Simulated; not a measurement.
# 1T-MnSeTe monolayer from above and from the side

1T-MnSeTe monolayer; a = 3.617 Å in the plane. Cell and atoms were relaxed with PBE with D3(BJ) dispersion.

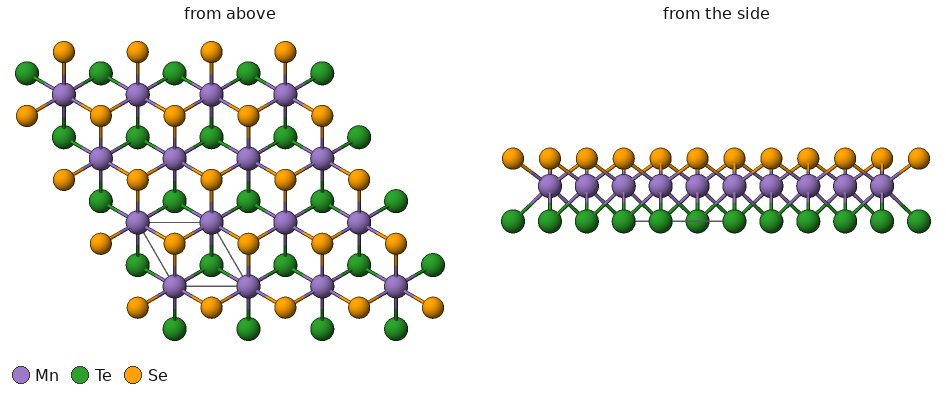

From bottom to top the planes hold Te, Mn, Se, and the layer measures 3.07 Å from the lowest to the highest nuclei. Around each Mn lie three Se and three Te, at the corners of a distorted octahedron, three at 2.48 Å and three at 2.71 Å. Seen from above, the upper and lower neighbours of Mn show at different places, turned by about 60°, which tells the octahedron from a prism.

Cost of the run (cell relaxation, PBE-D3(BJ), spin-polarised, MnTeSe, 3 atoms, k-mesh 12×12×1, cutoff 420 eV): 7.2 min of wall time on 2 threads of Arm Neoverse V1, shared host.
